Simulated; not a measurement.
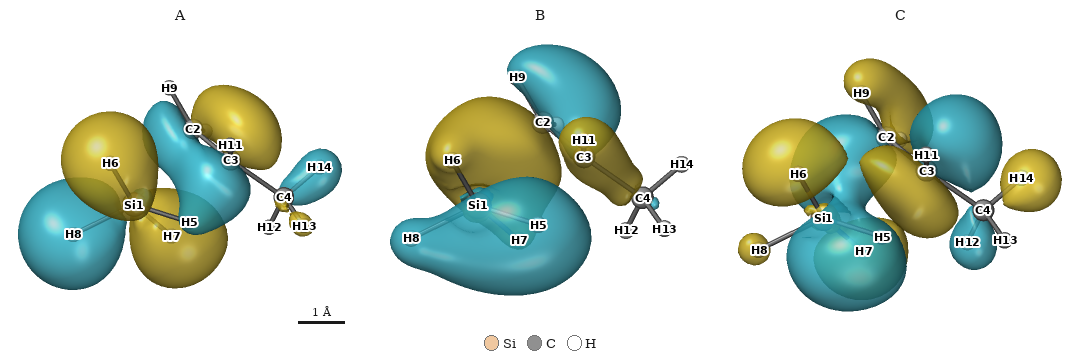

SiH$_{4}$···C$_{3}$H$_{6}$. Three frontier orbitals at ±0.08 Å⁻³ᐟ² (yellow and cyan are the two phases), in no order.

A transition-state structure; geometry: PBE0-D4/def2-TZVP.

The calculation used RKS PBE0-D4/def2-TZVPP.

The calculation's input:

```
crystal:
  periodic: [false, false, false]
  atoms:
    - {symbol: Si, position_ang: [0.906793, 0.977014, 0.957756]}
    - {symbol: C, position_ang: [-0.004122, -0.939250, 0.817016]}
    - {symbol: C, position_ang: [-0.794855, -0.250067, -0.117950]}
    - {symbol: C, position_ang: [-0.573063, -0.435500, -1.578543]}
    - {symbol: H, position_ang: [-0.226271, 1.350087, -0.089974]}
    - {symbol: H, position_ang: [-0.117707, 1.208847, 2.035657]}
    - {symbol: H, position_ang: [1.710568, 0.487715, -0.227379]}
    - {symbol: H, position_ang: [2.029211, 1.763157, 1.609643]}
    - {symbol: H, position_ang: [-0.414698, -1.167894, 1.791481]}
    - {symbol: H, position_ang: [0.736661, -1.636087, 0.441691]}
    - {symbol: H, position_ang: [-1.753069, 0.138913, 0.212344]}
    - {symbol: H, position_ang: [0.497234, -0.337054, -1.796207]}
    - {symbol: H, position_ang: [-1.126893, 0.285783, -2.179602]}
    - {symbol: H, position_ang: [-0.869690, -1.445563, -1.876032]}
basis:
  gaussian: {orbitals: def2-TZVPP}
hamiltonian: {xc: pbe0, dispersion: d4}
output: {orbitals: {seedname: orbitals}}
```

Command:

```sh
dft run in.yaml --threads 4 --pin off --events-out ev --progress --plain --max-ram 9574MiB
```

Question: Which picture is the HOMO−1, the HOMO and the LUMO?

Answer: B is the HOMO−1 (−8.08 eV). It lies mainly on Si1 (about 30 %), C2 (about 30 %), H5 (about 20 %) and C3 (about 5 %). A is the HOMO (−6.62 eV). By Hirshfeld shares it lies mainly on Si1 (about 25 %), H8 (about 20 %), H6 (about 15 %), H7 (about 15 %), C3 (about 10 %) and C2 (about 10 %). C is the LUMO (−1.08 eV). By Hirshfeld shares it lies mainly on C3 (about 25 %), Si1 (about 20 %), C2 (about 10 %), H5 (about 5 %), H6 (about 5 %) and H7 (about 5 %).

Question: What is the HOMO–LUMO gap?

Answer: 5.54 eV between the orbital energies.

The PBE0-D4/def2-TZVPP run behind this (14 atoms in its input) took 3.2 s on 4 threads of Intel Xeon Platinum 8259CL. The host was shared, and the program was a development build.
